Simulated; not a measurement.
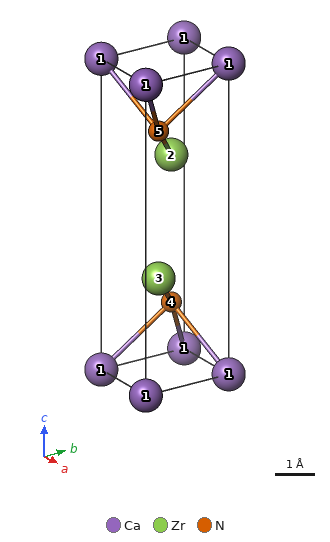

Fig. 1: The input geometry (ball-and-stick view of the cell of the calculation, seen slightly off an axis; atoms are numbered from 1 in the order of the input). An atom can appear more than once, as a periodic image. Near neighbours in the periodic cell (some may lie outside the picture): Ca has 6 N at 2.54 Å; Zr has 3 N at 2.19 Å; N has 3 Ca at 2.54 Å and 3 Zr at 2.19 Å.

Band-structure calculation of CaZr₂N₂

System: CaZr₂N₂ (5 atoms in the cell).
Method: DFT PBE, scalar-relativistic, plane waves, PAW, no spin polarisation.

The structure was made by a generator, so it may or may not be a known phase. Figures and captions count atoms from 1; the log counts them from 0 in places.

Input
```yaml
crystal:
  lattice:
    - [3.3451246268, 0.0, 0.0]
    - [-1.6725623134, 2.8969629057, 0.0]
    - [0.0, 0.0, 8.2333378547]
  atoms:
    - { symbol: Ca, position: [0.0, 0.0, 0.0] }
    - { symbol: Zr, position: [0.3333333333, 0.6666666667, 0.6739868787] }
    - { symbol: Zr, position: [0.6666666667, 0.3333333333, 0.3260131213] }
    - { symbol: "N", position: [0.3333333333, 0.6666666667, 0.1998602095] }
    - { symbol: "N", position: [0.6666666667, 0.3333333333, 0.8001397905] }
basis:
  ecutwfc: 420
kpoints:
  mp_grid: { grid: [12, 12, 6] }
  band_path:
    path:
      - [[0.0, 0.0, 0.0], [0.5, 0.0, 0.0], [0.33333333, 0.33333333, 0.0], [0.0, 0.0, 0.0], [0.0, 0.0, 0.5], [0.5, 0.0, 0.5], [0.33333333, 0.33333333, 0.5], [0.0, 0.0, 0.5]]
      - [[0.5, 0.0, 0.5], [0.5, 0.0, 0.0]]
      - [[0.33333333, 0.33333333, 0.5], [0.33333333, 0.33333333, 0.0]]
    npoints: 14
hamiltonian:
  xc: pbe
scf:
  occupations: { method: gaussian, width: 0.1 }
  n_extra_bands: 12
output:
  forces: true
  stress: true
  eigenvalues: true
  populations: true
  dos: { projected: true, de: 0.02, nscf_kmesh: { grid: [15, 15, 8] } }
  bader: true
  write_density: true
  write_potential: true
  elf: true
  volumetric_format: npy
```

Machine: 1 thread of Intel Xeon @ 2.50GHz (Skylake/Cascade Lake), 189 GiB of memory available, shared host.

Run as:
```bash
dft run input.yaml --threads 1 --pin off --max-ram 2560MiB --backend cpu --events-out ev --progress --plain --runs-dir out
```

What the program printed
```
scf.n_extra_bands = 12 over 22 filled bands (N_el = 44.0): the run solves 34 bands
Engine: dft, x86_64-unknown-linux-gnu
Pseudopotentials: kind: paw
Pseudopotential: Ca, paw, valence charge 10, recommended cutoff 420 eV (normal), Ca.paw
Pseudopotential: Zr, paw, valence charge 12, recommended cutoff 420 eV (normal), Zr.paw
Pseudopotential: N, paw, valence charge 5, recommended cutoff 420 eV (normal), N.paw
Functional definition: PBE
  parameter kappa = 0.804
  parameter beta = 0.06672455060314922
  exchange = pbe_x(kappa = kappa, mu = beta*pi^2/3)
  correlation = pbe_c(beta = beta)
Crystal: 5 atoms, lattice volume = 79.787 Å³
Basis set: ecut = 420 eV, 1563 PW (Γ), exchange–correlation on 48×48×120 points (8 copies of the dense FFT grid, shifted against one another)
Bands: 34, of which v1, the nominal top of the filled ones, is band 22 counted from 1 (21 counted from 0)
Symmetry: 12 space group operations
Space group: P-3m1 (ITA 164), of the structure as read, at distance tolerance 4.3e-5 Å
k-points: 100 of 864
Non-local potential: Ca, projectors of the file, l = 0: 3, l = 1: 2, l = 2: 2
Non-local potential: Zr, projectors of the file, l = 0: 3, l = 1: 2, l = 2: 2, l = 3: 2
Non-local potential: N, projectors of the file, l = 0: 2, l = 1: 2, l = 2: 1
PAW form: soft (Blöchl's): semilocal exchange-correlation on the pseudo side does not see the compensation charge
PAW one-centre angular grid: Ca, 110 points (default); XC on 64 Gauss nodes
PAW one-centre angular grid: Zr, 590 points (default); XC on 64 Gauss nodes
PAW one-centre angular grid: N, 110 points (default); XC on 64 Gauss nodes
Initial density: superposition of atomic densities (neutral atoms: chi_scale 0, normalization atom), corrected by the library's trained network
Initial wavefunctions: pseudopotential atomic-orbital guess
Functional: x = pbe(κ = 0.804, μ = 0.2195149727645171), c = pbe(β = 0.06672455060314922)
SCF iter   1: F=—  HF=-10958.257009 eV  |F-HF|=—  |Δ(HF+E_count)|=         —  Δρ=4.89e-3  dr2=2.30e-2  ethr=1.77e-3  ⟨swp⟩=6.6  Hψ=16716  notcnv=0  defer=102
preconditioner: auto → Kerker (q_TF=auto, 2.471 Å⁻¹)  [metal: Δε(μ)=0.003 eV  Ē_g=9.006 eV  σ=0.100 eV  W_gap=0.02  n_scr=24 (ndim 8)  ℏωp=18.6 eV  f_vac=0.000  D(μ)=4.77/eV (n_scr^D=50)]
SCF iter   2: F=—  HF=-10958.255922 eV  |F-HF|=—  |Δ(HF+E_count)|=   1.09e-3  Δρ=2.90e-3  dr2=1.39e-2  ethr=5.23e-5  ⟨swp⟩=1.1  Hψ=4205  notcnv=0  defer=139
SCF iter   3: F=—  HF=-10958.255176 eV  |F-HF|=—  |Δ(HF+E_count)|=   7.46e-4  Δρ=6.31e-4  dr2=4.98e-4  ethr=3.15e-5  ⟨swp⟩=2.0  Hψ=3460  notcnv=0  defer=139
SCF iter   4: F=—  HF=-10958.255118 eV  |F-HF|=—  |Δ(HF+E_count)|=   5.76e-5  Δρ=2.47e-4  dr2=1.78e-4  ethr=1.13e-6  ⟨swp⟩=2.2  Hψ=4062  notcnv=0  defer=139
SCF iter   5: F=—  HF=-10958.255098 eV  |F-HF|=—  |Δ(HF+E_count)|=   2.03e-5  Δρ=5.95e-5  dr2=8.52e-6  ethr=4.05e-7  ⟨swp⟩=2.0  Hψ=3231  notcnv=0  defer=139
SCF iter   6: F=—  HF=-10958.255112 eV  |F-HF|=—  |Δ(HF+E_count)|=   1.41e-5  Δρ=1.48e-5  dr2=7.24e-7  ethr=1.94e-8  ⟨swp⟩=2.4  Hψ=3764  notcnv=0  defer=139
SCF iter   7: F=-10958.255112 eV  HF=-10958.255112 eV  |F-HF|=2.29e-8  |Δ(HF+E_count)|=   5.76e-8  Δρ=2.95e-6  dr2=2.96e-8  ethr=2.27e-10  ⟨swp⟩=12.1  Hψ=21476  notcnv=0
SCF 1 converged in 7 iterations: F = -10958.255112 eV  dr2 = 2.96e-8
  greatest PAW one-centre occupation: 0.996 electrons in one spin orbital (limit 2), on the Zr atom at site 2 (counted from 0), in its partial waves of l = 0
NSCF: frozen V_eff on 129 k-points
NSCF: frozen V_eff on 192 k-points
SCF converged after 7 iterations
Free energy (F): -10958.255112 eV
Harris-Foulkes:  -10958.255112 eV  (|F-HF|=2.29e-8)
Internal energy: -10958.231106 eV  (E = F + TS)
E sigma→0 (E₀):  -10958.243109 eV
Entropy (-TS):   -0.024005 eV (-4.801 meV/atom)
Fermi energy:    12.871298 eV
--- Per-component energies (eV) ---
  E_band       = -272.165388
  E_kinetic    = 1208.147155
  E_local      = -2277.912012  (includes V_loc(G=0)·N_el)
  E_nonlocal   = 312.025853
  E_hartree    = 728.330725
  E_xc         = -583.525822
  E_vxc        = -709.532168  (∫ρ·V_xc dr)
  E_paw        = -7019.432795  (= ΣΔE_a)
  E_vpaw       = -261.555877  (= ΣTr[D̂ρ^β])
  E_aug_tail   = 0.000231  (compensation charges beyond the density's cutoff)
  E_ewald      = -3325.864442
  E_smearing   = -0.024005  (= −TS)
  E_closure    = -0.000000  (closes the sum)
  Σ components = -10958.255112   (vs F -10958.255112, Δ=0.00e0)
--- Forces (eV/Å), atoms counted from 1 ---
  atom   1  Ca    -0.00000000     0.00000000     0.00000000
  atom   2  Zr    -0.00000000    -0.00000000     0.00114257
  atom   3  Zr     0.00000000     0.00000000    -0.00114257
  atom   4  N     -0.00000000    -0.00000000     0.00115593
  atom   5  N      0.00000000     0.00000000    -0.00115593
  max |Σ_I F_I| component: 6.94e-18 eV/Å
--- Stress (GPa, compression-positive) ---
        0.023685       0.000000       0.000000
        0.000000       0.023685       0.000000
        0.000000       0.000000       0.006465
  P = ⅓ Tr σ = 0.0179 GPa (0.179 kbar)
--- Band table (eV; the first three rows and the last of 100) ---
  k-point 0: bands = ["-36.1943", "-36.1673", "-27.3798", "-14.4269", "-14.2100", "-14.0089", "-14.0089", "-13.9816", "-13.9816", "-8.5922", "-8.2237", "-8.2237", "-1.6360", "-1.1393", "7.2872", "8.4543", "8.9455", "8.9455", "9.0909", "9.0909", "10.5777", "14.1201", "14.1201", "14.6750", "15.1902", "15.2731", "15.2731", "15.7856", "16.6815", "16.6815", "16.7468", "17.3957", "17.3957", "17.4606"]
  k-point 1: bands = ["-36.1943", "-36.1673", "-27.3798", "-14.4302", "-14.2064", "-14.0089", "-14.0089", "-13.9816", "-13.9816", "-8.5931", "-8.2237", "-8.2237", "-1.6216", "-1.1539", "7.2993", "8.4056", "8.9220", "8.9220", "9.1167", "9.1167", "10.6739", "14.1629", "14.1629", "14.4413", "15.1680", "15.1680", "15.3211", "15.7248", "16.6255", "16.6255", "16.6929", "17.4037", "17.4037", "17.6924"]
  k-point 2: bands = ["-36.1943", "-36.1674", "-27.3797", "-14.4364", "-14.1996", "-14.0089", "-14.0089", "-13.9815", "-13.9815", "-8.5948", "-8.2237", "-8.2237", "-1.5894", "-1.1861", "7.3256", "8.3127", "8.8881", "8.8881", "9.1556", "9.1556", "10.8734", "14.0813", "14.2750", "14.2750", "14.9494", "14.9494", "15.4619", "15.6240", "16.5006", "16.5006", "16.6577", "17.5594", "17.5594", "18.0132"]
  k-point 99: bands = ["-36.1097", "-36.1097", "-27.2940", "-14.5111", "-14.5111", "-14.4061", "-14.3393", "-14.1588", "-14.1588", "-8.6388", "-8.6388", "-8.4014", "-0.9546", "-0.9546", "8.0984", "8.4876", "9.0766", "9.0766", "9.2862", "9.2862", "11.7545", "12.8098", "12.8098", "13.4589", "14.6449", "14.6449", "15.4553", "17.8187", "17.8187", "17.8512", "18.5717", "18.5717", "18.7365", "19.6339"]
--- Löwdin populations: 5 sites ---
  site symbol       q [e]
     0     Ca      8.3582
     1     Zr     11.5162
     2     Zr     11.5162
     3      N      5.9798
     4      N      5.9798
  spilling = 0.014770 (of n_electrons = 44.000000)
--- Bader charges: 5 sites ---
  site symbol  charge [e]  shift [e]
     0     Ca      1.2992     0.0000
     1     Zr      1.1910     0.0002
     2     Zr      1.1910     0.0002
     3      N     -1.8406     0.0002
     4      N     -1.8406     0.0002
  estimated error of the sums over rays = 5.1e-4 e
```

File bader_charges.tsv
```
# site	symbol	x_ang	y_ang	z_ang	partial_charge_e	electrons	volume_ang3	relative_density_drop	shared_charge_e	partial_wave_shift_e
# quadrature_error_electrons = 5.1e-4
0	Ca	0.0000	0.0000	0.0000	1.29921	18.70079	12.33	-	1.29921	0.00005
1	Zr	0.0000	1.9313	5.5492	1.19096	38.80904	18.68	-	1.19096	0.00020
2	Zr	1.6726	0.9657	2.6842	1.19097	38.80903	18.68	-	1.19097	0.00020
3	N	0.0000	1.9313	1.6455	-1.84057	8.84057	15.05	-	-1.84057	0.00022
4	N	1.6726	0.9657	6.5878	-1.84056	8.84056	15.05	-	-1.84056	0.00022
```

File populations.tsv
```
# site	symbol	l	j	q
# orbitals = lowdin
# n_electrons = 44.000000
# spilling = 0.014770
0	Ca	0_3S	-	1.975851
0	Ca	0_4S	-	0.402408
0	Ca	1_3P	-	5.979956
1	Zr	0_4S	-	1.947146
1	Zr	0_5S	-	0.660850
1	Zr	1_4P	-	5.976053
1	Zr	2_4D	-	2.932111
2	Zr	0_4S	-	1.947146
2	Zr	0_5S	-	0.660850
2	Zr	1_4P	-	5.976053
2	Zr	2_4D	-	2.932111
3	N	0_2S	-	1.618633
3	N	1_2P	-	4.361162
4	N	0_2S	-	1.618633
4	N	1_2P	-	4.361162
```

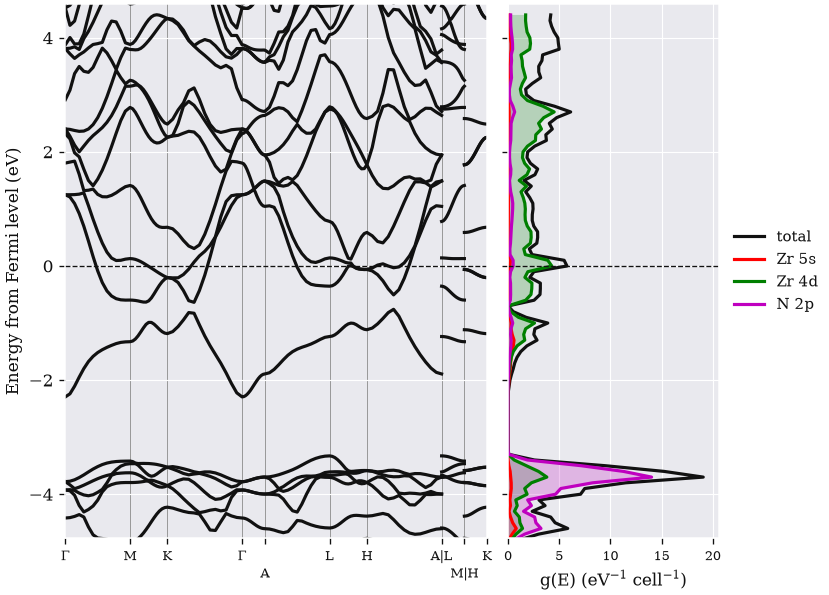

Fig. 2: Band structure along Γ–M–K–Γ–A–L–H–A|L–M|H–K and density of states (projected on Löwdin-orthogonalised atomic shells), with energies from the Fermi level. Bands cross the Fermi level: a metal at this level of theory.

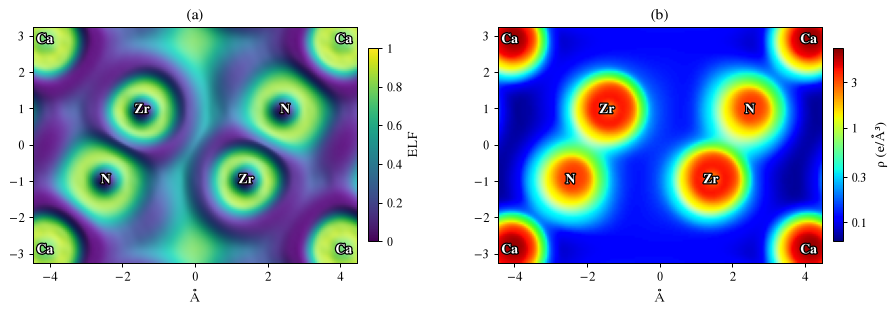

Fig. 3: (a) ELF; (b) valence electron density on the (110) plane of the conventional cell. The section cuts through Ca, Zr and N sites. Zr–N (2.19 Å): ρ is about 0.59 e/Å³ halfway; the ELF peaks at about 0.80 in the valence shell of N, 0.7 Å from its nucleus, and drops to about 0.20 between the two atoms (a polar contact without a shared pair, in a metal). Ca–N (2.54 Å): the density is about 0.21 e/Å³ at the midpoint; the ELF is about 0.10 at the midpoint; no shared pair; the contact is polar. Away from the nuclei the density in this plane falls to 0.06 e/Å³ at its lowest.The strong features right at Ca and Zr lie inside the PAW spheres (semicore, d or f shells) and say nothing about bonding. The fields are those of the smooth PAW valence density.

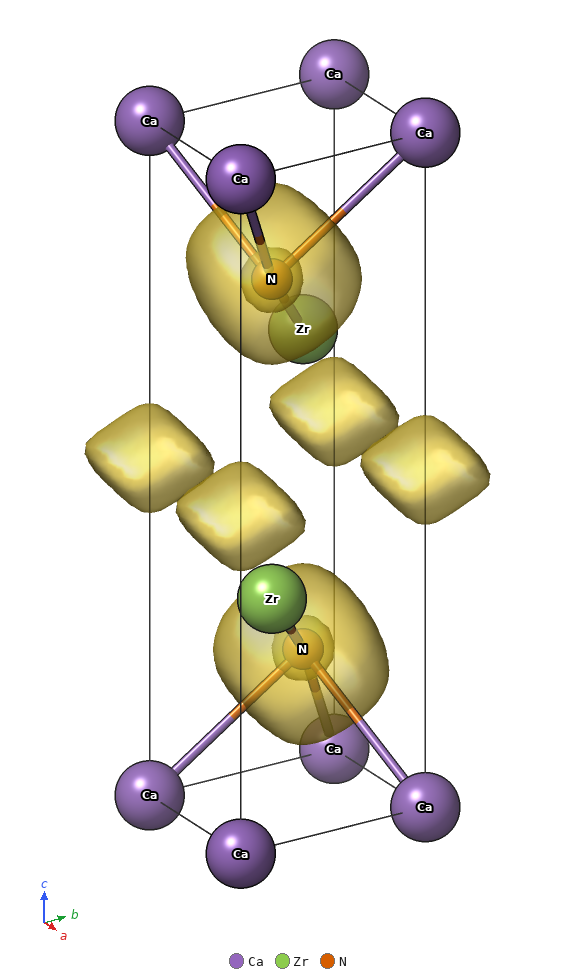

Fig. 4: Isosurface of the ELF at 0.6 (yellow), seen slightly off an axis. Only the valence region is drawn (cores and ρ < 0.01 e/Å³ removed). Sticks mark near contacts. The outline is the cell set on symmetry axes. Profiles from the grid: Zr–N (2.19 Å): the ELF peaks at about 0.80 in the valence shell of N, 0.6 Å from its nucleus, and drops to about 0.20 between the two atoms; a polar contact without a shared pair, in a metal. Ca–N (2.54 Å): the ELF is about 0.10 at the midpoint (no shared pair; the contact is polar).

Key numbers

```tsv
quantity	value
outcome	converged
space group (tolerance 0.01 Å)	P-3m1 (164)
electrons treated	44
free energy	−10958.2551 eV
Fermi energy	12.871 eV
gap on the k-point mesh	none (metallic)
pressure	0.02 GPa
largest force (length of the vector)	0.001 eV/Å
wall time	3.1 min
peak memory	0.6 GiB
```
